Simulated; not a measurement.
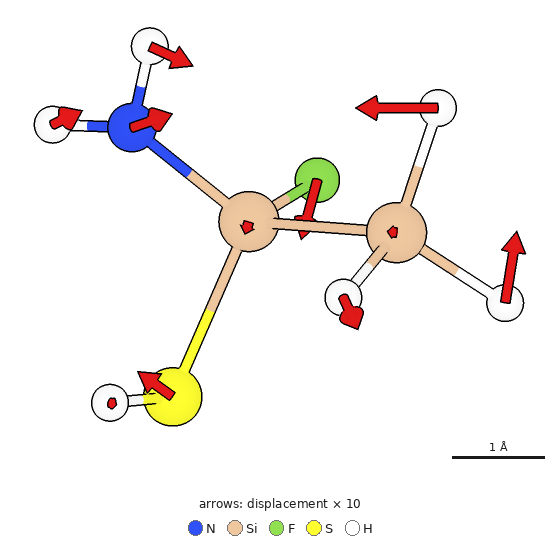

This is a relaxation of Si$_{2}$NH$_{6}$SF. The starting structure is drawn; red arrows show the displacements, magnified 10 times. The two geometries are superimposed by the best rigid fit.

A ball-and-stick model, seen at a tilt.

The start comes from PBE-D4/def2-SVP.

Level of theory: RKS PBE0-D4/def2-TZVP.

Input file:
```yaml
crystal:
  periodic: [false, false, false]
  atoms:
    - {symbol: N, position_ang: [-0.141750, 1.243603, 1.242675]}
    - {symbol: Si, position_ang: [0.015981, 0.645312, -0.365004]}
    - {symbol: F, position_ang: [1.025828, 1.518204, -1.334882]}
    - {symbol: Si, position_ang: [0.792801, -1.565443, -0.310243]}
    - {symbol: S, position_ang: [-1.893177, 0.844705, -1.352015]}
    - {symbol: H, position_ang: [0.587318, 1.071452, 1.939370]}
    - {symbol: H, position_ang: [-0.630106, 2.126885, 1.414484]}
    - {symbol: H, position_ang: [1.078909, -2.041482, -1.707376]}
    - {symbol: H, position_ang: [-0.269942, -2.444839, 0.294056]}
    - {symbol: H, position_ang: [2.046319, -1.700392, 0.516917]}
    - {symbol: H, position_ang: [-2.546881, 0.244995, -0.317382]}
basis:
  gaussian: {orbitals: def2-TZVP}
hamiltonian: {xc: pbe0, dispersion: d4}
relax: {f_tol: 0.005, max_steps: 150}
```

Command:
```bash
dft run in.yaml --threads 4 --pin off --events-out ev --progress --plain --max-ram 10444MiB
```

> What did the optimiser do to the structure, and how much energy did it gain?

The atom that moves furthest after the best rigid fit is H10 (0.093 Å). By element the largest moves are H 0.093 Å, F 0.074 Å, N 0.056 Å, S 0.049 Å, Si 0.015 Å. Near-neighbour distances that change, for instance: Si2–F3 1.650 → 1.606 Å, N1–Si2 1.723 → 1.696 Å, Si2–S5 2.158 → 2.133 Å, S5–H11 1.363 → 1.344 Å. Over 10 accepted moves (11 points after the start) the energy falls by 6.87 kJ/mol. The largest force component goes from 0.81 to 0.0012 eV/Å. The line search rejected the trial step at point 10 of the run, counted from 0.

Cost: the PBE0-D4/def2-TZVP relaxation behind this (11 atoms in its input) needed 56 s of wall time on 4 threads of Arm Neoverse V1. The host was shared with other jobs. The program was a development build.
